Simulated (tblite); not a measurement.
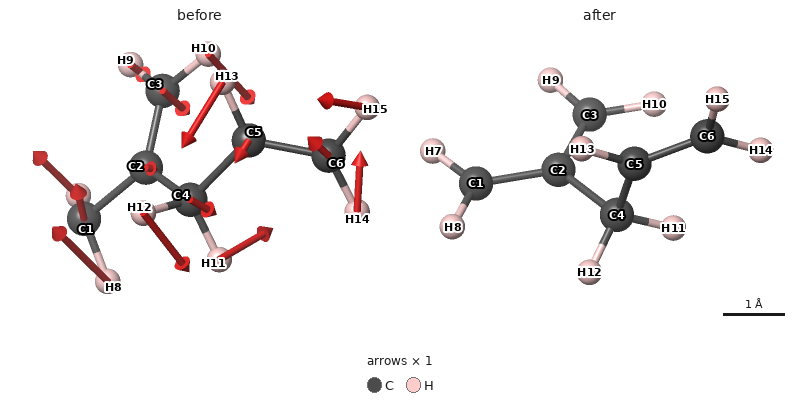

The structure of C₆H₉ (multiplicity 2) before (left) and after (right) a relaxation, at one scale. The red arrows give the displacements, at their true length.

The picture is a ball-and-stick view, seen from a free direction.

Computed with tblite, GFN2-xTB geometry optimisation, gas phase. 

### What changed between the two?

The energy falls by 24.0 kcal/mol in 148 geometry steps. H8 moves most after the best rigid fit: 1.89 Å. By element the largest moves are H 1.89 Å, C 0.94 Å. Some distances before and after: C1–C2 1.483 → 1.375 Å, C1–H7 1.128 → 1.075 Å, C2–C4 1.472 → 1.514 Å, C4–H12 1.133 → 1.093 Å. Among the angles between lasting bonds that change: C2–C1–H7 107.2° → 121.1°, C2–C1–H8 108.8° → 121.6°, H7–C1–H8 105.7° → 117.3°. Groups turn about C2–C4 by about 90°. The run took 0.54 s on 1 thread of Arm Neoverse V2, on a shared host.
